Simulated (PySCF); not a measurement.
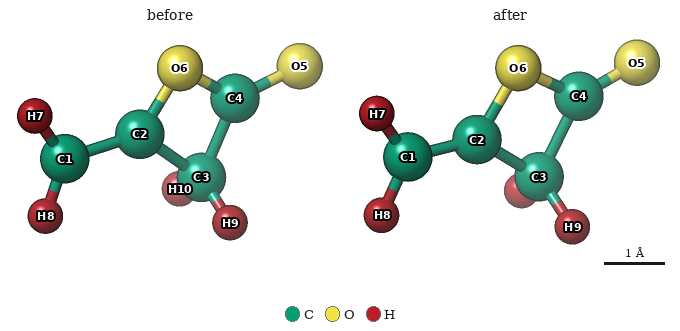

The structure of C₄H₄O₂ before (left) and after (right) a relaxation, at one scale.

A ball-and-stick model, seen at a tilt.

The start comes from MMFF94s. Its atoms were then displaced at random by about 0.03 Å.

The calculation used PBE0-D3(BJ)/def2-SVP geometry optimisation, gas phase in PySCF. 

What changed between the two?

After 7 geometry steps the energy has fallen by 38.5 kcal/mol. The atom that moves furthest after the best rigid fit is C2 (0.10 Å). By element the largest moves are C 0.10 Å, O 0.09 Å, H 0.08 Å. Near-neighbour distances that change, for instance: C4–O5 1.299 → 1.181 Å, C1–C2 1.430 → 1.323 Å, C4–O6 1.281 → 1.380 Å, C2–O6 1.307 → 1.395 Å. Among the angles between lasting bonds that change: C3–C4–O5 129.8° → 139.4°, C2–C3–C4 74.3° → 82.3°, C1–C2–C3 132.0° → 139.9°.

Run time: the PBE0-D3(BJ)/def2-SVP geometry optimisation behind this (10 atoms in its input) took 29 s (wall time) on one thread of Arm Neoverse V1, with a peak memory of 0.41 GiB. The host was shared with other jobs, which can slow a run.
